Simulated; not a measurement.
Run report: Si3B, single-point calculation

- system: Si3B (Pm-3m, 8 atoms in the cell)
- method: DFT r2SCAN, scalar-relativistic, plane waves, PAW, no spin polarisation

The structure was made by swapping elements on the sites of another compound; it need not be a known phase. It belongs to a series of runs on one base structure; here: Cu3Au (L1_2) type (Pm-3m, No. 221); cell x2. Figures and captions count atoms from 1; the log counts them from 0 in places.

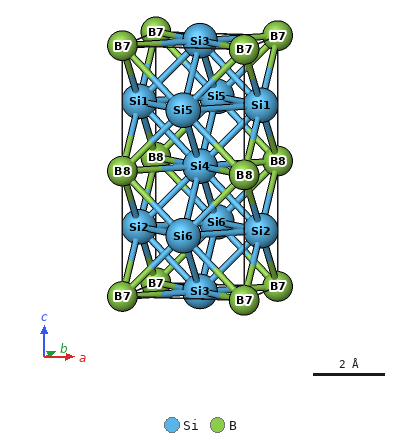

Fig. 1: The structure as given in the input (ball-and-stick view of the cell of the calculation, seen slightly off an axis; atoms are numbered from 1 in the order of the input).

### Input
```yaml
crystal:
  lattice:
    - [-3.6057242583, 0.0, 0.0]
    - [0.0, 0.0, -3.6057242583]
    - [0.0, -7.2114485167, 0.0]
  atoms:
    - { symbol: Si, position: [0.0, 0.5, 0.75] }
    - { symbol: Si, position: [1.0, 0.5, 0.25] }
    - { symbol: Si, position: [0.5, 0.5, 1.0] }
    - { symbol: Si, position: [0.5, 0.5, 0.5] }
    - { symbol: Si, position: [0.5, 1.0, 0.75] }
    - { symbol: Si, position: [0.5, 1.0, 0.25] }
    - { symbol: B, position: [1.0, 1.0, 1.0] }
    - { symbol: B, position: [1.0, 1.0, 0.5] }
basis:
  ecutwfc: 500
kpoints:
  mp_grid: { grid: [6, 6, 4] }
hamiltonian:
  xc: r2scan
scf:
  occupations: { method: gaussian, width: 0.1 }
output:
  forces: true
  stress: true
  eigenvalues: true
```

Command:
```bash
dft run input.yaml --threads 1 --pin off --max-ram 2560MiB --backend cpu --events-out ev --progress --plain --runs-dir out
```

### What the program printed
```
Engine: dft, aarch64-unknown-linux-gnu
Pseudopotentials: kind: paw
Pseudopotential: Si, paw, valence charge 4, recommended cutoff 500 eV (meta_gga), Si.paw
Pseudopotential: B, paw, valence charge 3, recommended cutoff 500 eV (meta_gga), B.paw
Functional definition: r2SCAN
  parameter k0 = 0.174
  parameter k1 = 0.065
  parameter a1 = 4.9479
  exchange = r2scan_x(k0 = k0, k1 = k1, a1 = a1)
  correlation = r2scan_c
Crystal: 8 atoms, lattice volume = 93.758 Å³
Basis set: ecut = 500 eV, 2379 PW (Γ), exchange–correlation on 108×108×216 points (64 copies of the dense FFT grid, shifted against one another)
Bands: 23, of which v1, the nominal top of the filled ones, is band 15 counted from 1 (14 counted from 0)
Symmetry: 32 space group operations
Space group: Pm-3m (ITA 221), of the structure as read, at distance tolerance 4.5e-5 Å
k-points: 30 of 144
Non-local potential: Si, projectors of the file, l = 0: 2, l = 1: 2, l = 2: 2
Non-local potential: B, projectors of the file, l = 0: 2, l = 1: 2, l = 2: 1
PAW form: soft (Blöchl's): semilocal exchange-correlation on the pseudo side does not see the compensation charge
PAW frozen core: Si, regenerated for the run's functional (the file was generated under x = pbe(κ = 0.804, μ = 0.2195149727645171), c = pbe(β = 0.06672455060314922))
PAW frozen core: B, regenerated for the run's functional (the file was generated under x = pbe(κ = 0.804, μ = 0.2195149727645171), c = pbe(β = 0.06672455060314922))
PAW one-centre angular grid: Si, 302 points (default); XC on 160 Gauss nodes
PAW one-centre angular grid: B, 302 points (default); XC on 160 Gauss nodes
Initial density: superposition of atomic densities (neutral atoms: chi_scale 0, normalization atom), corrected by the library's trained network
Initial wavefunctions: pseudopotential atomic-orbital guess
Functional: x = r2scan, c = r2scan; τ floored in thin density (d = 2e-4 eV/Å³)
SCF iter   1: F=—  HF=-4138.385313 eV  |F-HF|=—  |Δ(HF+E_count)|=         —  Δρ=7.56e-3  dr2=4.63e-2  dr2_τ=9.22e-2  ethr=1.77e-3  ⟨swp⟩=5.7  Hψ=3678  notcnv=0  defer=9
preconditioner: auto → Kerker (q_TF=auto, 2.256 Å⁻¹)  [metal: Δε(μ)=0.105 eV  Ē_g=9.317 eV  σ=0.100 eV  W_gap=0.48  n_scr=16 (ndim 8)  ℏωp=21.0 eV  f_vac=0.000  D(μ)=1.63/eV (n_scr^D=8)]
SCF iter   2: F=—  HF=-4138.466305 eV  |F-HF|=—  |Δ(HF+E_count)|=   8.10e-2  Δρ=5.52e-3  dr2=2.40e-2  dr2_τ=6.24e-5  ethr=1.54e-4  ⟨swp⟩=2.0  Hψ=1554  notcnv=0  defer=61
preconditioner: auto → none  [insulator: Δε(μ)=0.125 eV  Ē_g=9.314 eV  σ=0.100 eV  W_gap=0.60  n_scr=16 (ndim 8)  ℏωp=21.0 eV  f_vac=0.000  D(μ)=1.68/eV (n_scr^D=8)  ε∞_Penn≈6.1]
SCF iter   3: F=—  HF=-4138.461994 eV  |F-HF|=—  |Δ(HF+E_count)|=   4.31e-3  Δρ=1.41e-3  dr2=3.54e-3  dr2_τ=8.73e-5  ethr=8.01e-5  ⟨swp⟩=2.0  Hψ=1019  notcnv=0  defer=31
automatic band count: iteration 3 solves 22 bands in place of 23: the levels show a gap, and the empty bands left out lie too high to hold charge; the band table lists the bands solved (type scf.n_extra_bands for more)
SCF iter   4: F=—  HF=-4138.461421 eV  |F-HF|=—  |Δ(HF+E_count)|=   5.74e-4  Δρ=7.66e-4  dr2=4.49e-4  dr2_τ=8.22e-6  ethr=1.18e-5  ⟨swp⟩=2.1  Hψ=976  notcnv=0  defer=31
SCF iter   5: F=—  HF=-4138.461564 eV  |F-HF|=—  |Δ(HF+E_count)|=   1.44e-4  Δρ=1.84e-4  dr2=2.12e-5  dr2_τ=3.23e-7  ethr=1.50e-6  ⟨swp⟩=2.5  Hψ=1072  notcnv=0  defer=31
SCF iter   6: F=—  HF=-4138.461621 eV  |F-HF|=—  |Δ(HF+E_count)|=   5.73e-5  Δρ=4.59e-5  dr2=1.81e-6  dr2_τ=2.13e-8  ethr=7.08e-8  ⟨swp⟩=2.0  Hψ=1094  notcnv=0  defer=31
SCF iter   7: F=—  HF=-4138.461622 eV  |F-HF|=—  |Δ(HF+E_count)|=   2.16e-7  Δρ=1.15e-5  dr2=2.39e-7  dr2_τ=1.83e-9  ethr=6.03e-9  ⟨swp⟩=2.4  Hψ=1093  notcnv=0  defer=31
SCF iter   8: F=-4138.461622 eV  HF=-4138.461622 eV  |F-HF|=5.40e-9  |Δ(HF+E_count)|=   6.19e-8  Δρ=2.92e-6  dr2=3.71e-9  dr2_τ=5.45e-11  ethr=3.33e-10  ⟨swp⟩=7.1  Hψ=2627  notcnv=0
SCF 1 converged in 8 iterations: F = -4138.461622 eV  dr2 = 3.71e-9
  greatest PAW one-centre occupation: 0.665 electrons in one spin orbital (limit 2), on the Si atom at site 5 (counted from 0), in its partial waves of l = 0
SCF converged after 8 iterations
Free energy (F): -4138.461622 eV
Harris-Foulkes:  -4138.461622 eV  (|F-HF|=5.40e-9)
Internal energy: -4138.453311 eV  (E = F + TS)
E sigma→0 (E₀):  -4138.457466 eV
Entropy (-TS):   -0.008310 eV (-1.039 meV/atom)
Fermi energy:    12.005141 eV
--- Per-component energies (eV) ---
  E_band       = 161.417121
  E_kinetic    = 343.001382
  E_local      = 32.886434  (includes V_loc(G=0)·N_el)
  E_nonlocal   = 169.132401
  E_hartree    = 4.070368
  E_xc         = -376.902340
  E_vxc        = -392.464196  (∫ρ·V_xc dr)
  E_paw        = -3273.461773  (= ΣΔE_a)
  E_vpaw       = -17.240403  (= ΣTr[D̂ρ^β])
  E_aug_tail   = 0.000026  (compensation charges beyond the density's cutoff)
  E_vtau       = 17.960718  (kinetic-family band-sum trace: ∫τ·v_τ [+ j·A + Jᵃ·Aᵃ] dr)
  E_ewald      = -1036.684328
  E_core_change = -0.495482  (= ΣΔE_core)
  E_smearing   = -0.008310  (= −TS)
  E_closure    = -0.000000  (closes the sum)
  Σ components = -4138.461622   (vs F -4138.461622, Δ=0.00e0)
--- Forces (eV/Å), atoms counted from 1 ---
  atom   1  Si     0.00000000     0.00000000     0.00000000
  atom   2  Si     0.00000000     0.00000000     0.00000000
  atom   3  Si     0.00000000    -0.00000000     0.00000000
  atom   4  Si     0.00000000    -0.00000000     0.00000000
  atom   5  Si     0.00000000     0.00000000     0.00000000
  atom   6  Si     0.00000000     0.00000000     0.00000000
  atom   7  B     -0.00000000     0.00000000     0.00000000
  atom   8  B     -0.00000000     0.00000000     0.00000000
  max |Σ_I F_I| component: 1.08e-30 eV/Å
--- Stress (GPa, compression-positive) ---
       -0.309707      -0.000000      -0.000000
       -0.000000       0.790029      -0.000000
       -0.000000      -0.000000      -0.309707
  P = ⅓ Tr σ = 0.0569 GPa (0.569 kbar)
--- Band table (eV; the first three rows and the last of 30) ---
  k-point 0: bands = ["-4.6233", "-2.0355", "-1.4177", "5.7949", "5.7949", "5.7953", "7.2952", "8.1512", "8.1564", "8.5476", "8.5476", "8.5741", "8.5741", "9.8442", "10.2897", "10.8958", "10.9954", "15.3261", "15.3261", "15.3278", "16.8739", "16.8770"]
  k-point 1: bands = ["-4.4429", "-3.0165", "-0.0920", "4.0186", "5.9683", "5.9683", "7.3530", "7.3530", "7.6813", "8.3295", "8.9625", "9.7386", "10.0135", "10.1049", "10.1049", "11.4351", "12.4498", "14.0478", "14.0478", "14.5108", "15.9301", "16.3547"]
  k-point 2: bands = ["-3.9036", "-3.9036", "1.8210", "1.8210", "6.4880", "6.4880", "6.4880", "6.4880", "8.1797", "8.1797", "8.8616", "8.8616", "11.9659", "11.9659", "11.9659", "11.9659", "12.9611", "12.9611", "13.1031", "13.1031", "14.1809", "14.1809"]
  k-point 29: bands = ["1.3614", "1.3614", "1.8338", "1.8338", "1.8338", "1.8338", "2.2817", "2.2817", "7.0536", "7.0536", "7.4623", "7.4623", "7.5261", "7.5261", "7.5261", "7.5261", "17.1474", "17.1474", "17.9907", "17.9907", "17.9907", "17.9907"]
```

### Summary

| quantity | value |
| --- | --- |
| outcome | converged |
| space group (tolerance 0.01 Å) | Pm-3m (221) |
| electrons treated | 30 |
| free energy | −4138.4616 eV |
| Fermi energy | 12.005 eV |
| gap on the k-point mesh | none (metallic) |
| pressure | 0.06 GPa |
| largest force (length of the vector) | under 0.001 eV/Å |
| hardware | 1 thread of Arm Neoverse V1, 24 GiB of memory available, shared host |
| wall time | 12 s |
| peak memory | 0.51 GiB |
